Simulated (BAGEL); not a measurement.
# C3H8O2 (1,2-propanediol): B3LYP/cc-pVDZ (density fitting with cc-pvqz-jkfit)

What is the energy change on altering one bond length of C3H8O2 (1,2-propanediol) at B3LYP/cc-pVDZ (density fitting with cc-pvqz-jkfit)? 

The results are computed with BAGEL 1.2.2.

## (1) The structure to begin with

C3H8O2 has 13 atoms, charge 0, and is taken as a singlet. SMILES: `CC(O)CO`. The shape is that of a PBE0-D4/def2-TZVP optimisation. This is one conformer, not always the lowest.

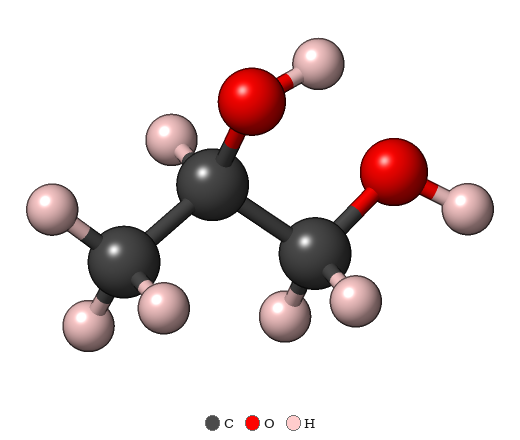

Viewed from a chosen angle; carbon dark grey, oxygen red, hydrogen pink.

## (2) A single-point energy at B3LYP/cc-pVDZ (density fitting with cc-pvqz-jkfit)

Input file dft.json:

```json
{ "bagel": [

{
  "title": "molecule",
  "basis": "cc-pvdz.json",
  "df_basis": "cc-pvqz-jkfit",
  "angstrom": "true",
  "geometry": [
    { "atom": "C", "xyz": [      -1.436080,       0.479960,       0.609470 ] },
    { "atom": "C", "xyz": [      -0.120920,       0.522270,      -0.129310 ] },
    { "atom": "O", "xyz": [       0.781700,       1.306260,       0.620850 ] },
    { "atom": "C", "xyz": [       0.453850,      -0.861130,      -0.342780 ] },
    { "atom": "O", "xyz": [       1.701200,      -0.694950,      -0.995320 ] },
    { "atom": "H", "xyz": [      -1.813330,       1.492590,       0.757890 ] },
    { "atom": "H", "xyz": [      -1.307260,       0.018410,       1.591510 ] },
    { "atom": "H", "xyz": [      -2.181870,      -0.086910,       0.047700 ] },
    { "atom": "H", "xyz": [      -0.271620,       0.976190,      -1.121730 ] },
    { "atom": "H", "xyz": [       1.649140,       1.172880,       0.222610 ] },
    { "atom": "H", "xyz": [       0.582560,      -1.347000,       0.633390 ] },
    { "atom": "H", "xyz": [      -0.233470,      -1.464090,      -0.950720 ] },
    { "atom": "H", "xyz": [       2.196100,      -1.514510,      -0.943540 ] }
  ]
},

{
  "title": "ks",
  "xc_func": "b3lyp"
},

{
  "title": "print",
  "file": "orbitals.molden",
  "orbitals": "true"
}

]}
```

The basis set cc-pVDZ is read from a file made from the Basis Set Exchange's data (not shown).

Command:

```bash
BAGEL_NUM_THREADS=1 BAGEL dft.json > dft.out
```

The program printed:

```text
* using 1 threads per process

  ===============================================================
  ===============================================================

  *** Geometry ***

  { "atom" : "C", "xyz" : [     -2.713798,      0.906993,      1.151731 ] },
  { "atom" : "C", "xyz" : [     -0.228506,      0.986947,     -0.244360 ] },
  { "atom" : "O", "xyz" : [      1.477199,      2.468474,      1.173236 ] },
  { "atom" : "C", "xyz" : [      0.857652,     -1.627300,     -0.647760 ] },
  { "atom" : "O", "xyz" : [      3.214802,     -1.313265,     -1.880882 ] },
  { "atom" : "H", "xyz" : [     -3.426697,      2.820586,      1.432205 ] },
  { "atom" : "H", "xyz" : [     -2.470363,      0.034790,      3.007518 ] },
  { "atom" : "H", "xyz" : [     -4.123137,     -0.164236,      0.090140 ] },
  { "atom" : "H", "xyz" : [     -0.513287,      1.844732,     -2.119762 ] },
  { "atom" : "H", "xyz" : [      3.116423,      2.216422,      0.420672 ] },
  { "atom" : "H", "xyz" : [      1.100879,     -2.545461,      1.196934 ] },
  { "atom" : "H", "xyz" : [     -0.441194,     -2.766729,     -1.796600 ] },
  { "atom" : "H", "xyz" : [      4.150028,     -2.862009,     -1.783032 ] },

  Number of auxiliary basis functions:      938

  Since a DF basis is specified, we compute 2- and 3-index integrals:
    o Being stored without compression. Storage requirement is 0.091 GB

  Number of basis functions:      110
  Number of electrons      :       42

    * METHOD: MOLECULE                             1.00

  *** Kohn-Sham DFT ***

    * Removing 27153 points whose weight is below 1.00e-10
    * Grid points: 166625

  === Nuclear Repulsion ===
   196.0583213068

       - DIIS with orbital gradients will be used.

  === KS iteration (b3lyp / cc-pvdz.json) ===
      0       -223.77847685          0.09875909           0.68
      1       -142.41930897          0.17025451           0.66
      2       -171.07008953          0.16613120           0.66
      3       -247.55866860          0.10638486           0.66
      4       -258.93426070          0.09754007           0.66
      5       -265.87643757          0.05499061           0.66
      6       -269.25203837          0.01964553           0.66
      7       -269.44612155          0.01305696           0.66
      8       -269.56995974          0.00350778           0.66
      9       -269.57393613          0.00287941           0.66
     10       -269.58044109          0.00066949           0.67
     11       -269.58086038          0.00011744           0.66
     12       -269.58086931          0.00006227           0.67
     13       -269.58087202          0.00001898           0.67
     14       -269.58087230          0.00000723           0.67
     15       -269.58087234          0.00000178           0.67
     16       -269.58087235          0.00000045           0.67
     17       -269.58087235          0.00000015           0.67
     18       -269.58087235          0.00000010           0.67
     19       -269.58087235          0.00000002           0.68
     20       -269.58087235          0.00000001           0.67
    * SCF iteration converged.

    * Permanent dipole moment:
           (   -0.095956,     0.865432,     0.213906) a.u.

    * METHOD: KS                                  15.25

    * METHOD: PRINT                                0.02

  ===============================================================
```

It took 17 s on 1 thread of Arm Neoverse V2, shared host; peak memory 0.83 GiB.

## (3) The distorted shape

Input file job.json:

```json
{ "bagel": [

{
  "title": "molecule",
  "basis": "cc-pvdz.json",
  "df_basis": "cc-pvqz-jkfit",
  "angstrom": "true",
  "geometry": [
    { "atom": "C", "xyz": [      -1.539054,       0.868678,      -0.171510 ] },
    { "atom": "C", "xyz": [      -0.223894,       0.910988,      -0.910290 ] },
    { "atom": "O", "xyz": [       0.678726,       1.694978,      -0.160130 ] },
    { "atom": "C", "xyz": [       0.350876,      -0.472412,      -1.123760 ] },
    { "atom": "O", "xyz": [       1.598226,      -0.306232,      -1.776300 ] },
    { "atom": "H", "xyz": [      -1.916304,       1.881308,      -0.023090 ] },
    { "atom": "H", "xyz": [      -1.410234,       0.407128,       0.810530 ] },
    { "atom": "H", "xyz": [      -2.284844,       0.301808,      -0.733280 ] },
    { "atom": "H", "xyz": [      -0.374594,       1.364908,      -1.902710 ] },
    { "atom": "H", "xyz": [       1.546166,       1.561598,      -0.558370 ] },
    { "atom": "H", "xyz": [       0.582560,      -1.347000,       0.633390 ] },
    { "atom": "H", "xyz": [      -0.336444,      -1.075372,      -1.731700 ] },
    { "atom": "H", "xyz": [       2.093126,      -1.125792,      -1.724520 ] }
  ]
},

{
  "title": "ks",
  "xc_func": "b3lyp",
  "charge": 0
},

{
  "title": "print",
  "file": "orbitals.molden",
  "orbitals": "true"
}

]}
```

The basis set cc-pVDZ is read from a file made from the Basis Set Exchange's data (not shown).

Command:

```bash
BAGEL_NUM_THREADS=1 BAGEL job.json > job.out
```

The program printed:

```text
* using 1 threads per process

  ===============================================================
  ===============================================================

  *** Geometry ***

  { "atom" : "C", "xyz" : [     -2.908391,      1.641564,     -0.324107 ] },
  { "atom" : "C", "xyz" : [     -0.423098,      1.721518,     -1.720199 ] },
  { "atom" : "O", "xyz" : [      1.282606,      3.203044,     -0.302602 ] },
  { "atom" : "C", "xyz" : [      0.663060,     -0.892729,     -2.123599 ] },
  { "atom" : "O", "xyz" : [      3.020209,     -0.578695,     -3.356721 ] },
  { "atom" : "H", "xyz" : [     -3.621290,      3.555157,     -0.043634 ] },
  { "atom" : "H", "xyz" : [     -2.664956,      0.769360,      1.531680 ] },
  { "atom" : "H", "xyz" : [     -4.317729,      0.570334,     -1.385698 ] },
  { "atom" : "H", "xyz" : [     -0.707880,      2.579302,     -3.595601 ] },
  { "atom" : "H", "xyz" : [      2.921830,      2.950993,     -1.055166 ] },
  { "atom" : "H", "xyz" : [      1.100879,     -2.545461,      1.196934 ] },
  { "atom" : "H", "xyz" : [     -0.635787,     -2.032159,     -3.272439 ] },
  { "atom" : "H", "xyz" : [      3.955435,     -2.127439,     -3.258870 ] },

  Number of auxiliary basis functions:      938

  Since a DF basis is specified, we compute 2- and 3-index integrals:
    o Being stored without compression. Storage requirement is 0.091 GB

  Number of basis functions:      110
  Number of electrons      :       42

    * METHOD: MOLECULE                             0.99

  *** Kohn-Sham DFT ***

    * Removing 26186 points whose weight is below 1.00e-10
    * Grid points: 167592

  === Nuclear Repulsion ===
   193.2110432253

       - DIIS with orbital gradients will be used.

  === KS iteration (b3lyp / cc-pvdz.json) ===
      0       -228.01407223          0.09823826           0.69
      1       -172.24748898          0.16220710           0.66
      2       -221.36889891          0.13684662           0.66
      3       -260.11895327          0.07793334           0.67
      4       -267.81633365          0.04067867           0.67
      5       -269.17786380          0.01660778           0.67
      6       -269.39453803          0.00971866           0.67
      7       -269.44711201          0.00527456           0.67
      8       -269.45446752          0.00422723           0.66
      9       -269.46954474          0.00064106           0.66
     10       -269.46977208          0.00039008           0.67
     11       -269.46987842          0.00017169           0.66
     12       -269.46990964          0.00001114           0.67
     13       -269.46990972          0.00000624           0.67
     14       -269.46990975          0.00000127           0.66
     15       -269.46990975          0.00000047           0.67
     16       -269.46990975          0.00000019           0.66
     17       -269.46990975          0.00000014           0.67
     18       -269.46990975          0.00000001           0.67
     19       -269.46990975          0.00000001           0.67
    * SCF iteration converged.

    * Permanent dipole moment:
           (   -0.103317,     0.527456,     0.776880) a.u.

    * METHOD: KS                                  14.57

    * METHOD: PRINT                                0.02

  ===============================================================
```

It took 16 s on 1 thread of Arm Neoverse V2, shared host; peak memory 0.83 GiB.

## (4) Summary of results

At B3LYP/cc-pVDZ (density fitting with cc-pvqz-jkfit):

```
                                                          quantity          value
                                         first shape: total energy  -269.58087 Eh
                                        first shape: dipole moment         2.28 D
                                          first shape: HOMO energy       -7.00 eV
                                          first shape: LUMO energy        1.25 eV
                                        first shape: HOMO–LUMO gap        8.25 eV
                                     distorted shape: total energy  -269.46991 Eh
                                    distorted shape: dipole moment         2.40 D
                                      distorted shape: HOMO energy       -6.98 eV
                                      distorted shape: LUMO energy       -1.61 eV
                                    distorted shape: HOMO–LUMO gap        5.36 eV
energy change with the C4–H11 bond stretched from 1.098 to 1.976 Å       3.019 eV
```

In words: With the C4–H11 bond stretched from 1.098 to 1.976 Å the energy rises by 3.02 eV (70 kcal/mol). The first shape isn't relaxed at this level, so the change isn't measured from a minimum. A restricted reference can't describe the breaking bond well at this length.
